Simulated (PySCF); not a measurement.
**Spin–spin coupling calculation, with input and output: C5H4F4 (charge −2)**

- system: C5H4F4, charge −2
- method: BP86/ANO-RCC-VDZP indirect spin-spin coupling, non-relativistic, gas phase (PySCF 2.14.0)

The run did not end well. The geometry comes from this level: GFN2-xTB.

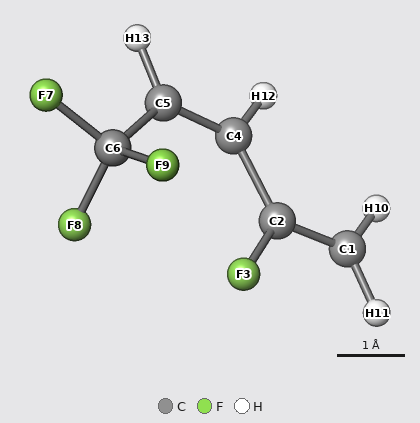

The structure as given in the input (ball-and-stick view, seen at a tilt; atoms are numbered from 1 in the order of the input).

## Input file
```
{"job": {"kind": "j", "xc": "BP86", "basis": "ANO-RCC-VDZP", "scf": {"max_cycle": 66}}, "charge": -2, "multiplicity": 1}
C     -2.472333    -0.297044     0.317054
C     -1.146218    -0.334418     0.216937
F     -0.502226    -1.459452     0.569342
C     -0.326854     0.765846    -0.251383
C      0.999705     0.810939    -0.379932
C      1.961829    -0.296252    -0.061032
F      3.222785     0.100081    -0.315796
F      1.944505    -0.664755     1.228148
F      1.766778    -1.401246    -0.795101
H     -3.025011     0.581587     0.045684
H     -3.019802    -1.150425     0.674048
H     -0.895501     1.644176    -0.521034
H      1.487954     1.701449    -0.744663
```

The first line tells a small driver script what to run in PySCF; the rest is the geometry in Å.

Hardware: 1 CPU thread, shared host.

Launch command:
```bash
OMP_NUM_THREADS=1 python <driver script> task.json out
```

## Log
```
final grid: 123944 points
cycle   1  E = -591.8085655672  dE =  1.817e+00  |g| = 1.290e+00  |ddm| = 5.417e+00
cycle   2  E = -589.8648180745  dE =  1.944e+00  |g| = 2.562e+00  |ddm| = 1.959e+01
cycle   3  E = -592.0737810493  dE = -2.209e+00  |g| = 7.100e-01  |ddm| = 1.946e+01
cycle   4  E = -592.1575311972  dE = -8.375e-02  |g| = 4.819e-01  |ddm| = 9.309e+00
cycle   5  E = -592.0947176381  dE =  6.281e-02  |g| = 4.867e-01  |ddm| = 1.199e+01
cycle   6  E = -592.1642123501  dE = -6.949e-02  |g| = 4.021e-01  |ddm| = 1.119e+01
cycle   7  E = -592.2138102876  dE = -4.960e-02  |g| = 2.676e-01  |ddm| = 9.095e+00
cycle   8  E = -592.1733424958  dE =  4.047e-02  |g| = 3.628e-01  |ddm| = 9.091e+00
cycle   9  E = -592.1787171783  dE = -5.375e-03  |g| = 3.364e-01  |ddm| = 6.985e-02
cycle  10  E = -592.1805177784  dE = -1.801e-03  |g| = 3.295e-01  |ddm| = 5.442e-02
[... 46 cycles left out ...]
cycle  57  E = -592.1727047092  dE =  5.301e-02  |g| = 3.659e-01  |ddm| = 9.181e+00
cycle  58  E = -592.1632893656  dE =  9.415e-03  |g| = 4.063e-01  |ddm| = 1.097e-01
cycle  59  E = -592.1690335606  dE = -5.744e-03  |g| = 3.828e-01  |ddm| = 4.713e-02
cycle  60  E = -592.2102230059  dE = -4.119e-02  |g| = 2.668e-01  |ddm| = 9.376e+00
cycle  61  E = -592.2264569421  dE = -1.623e-02  |g| = 2.327e-01  |ddm| = 3.177e+00
cycle  62  E = -592.2255263062  dE =  9.306e-04  |g| = 2.390e-01  |ddm| = 7.307e-01
cycle  63  E = -592.2249791403  dE =  5.472e-04  |g| = 2.433e-01  |ddm| = 2.909e-01
cycle  64  E = -592.2262869275  dE = -1.308e-03  |g| = 2.434e-01  |ddm| = 1.154e+00
cycle  65  E = -592.2122935629  dE =  1.399e-02  |g| = 3.054e-01  |ddm| = 1.431e+00
cycle  66  E = -592.2269626503  dE = -1.467e-02  |g| = 2.257e-01  |ddm| = 5.934e-01
SCF not converged, last energy = -592.2269626503
```

## Outcome

- outcome: not converged
- total energy: −592.226963 hartree
- HOMO: 6.93 eV
- LUMO: 7.00 eV
- wall time: 17 min
- peak memory: 0.84 GiB

Some settings of this run were drawn to be unusual or wrong. The run did not converge. At least one of its steps failed, so the values that rest on that step are not results.
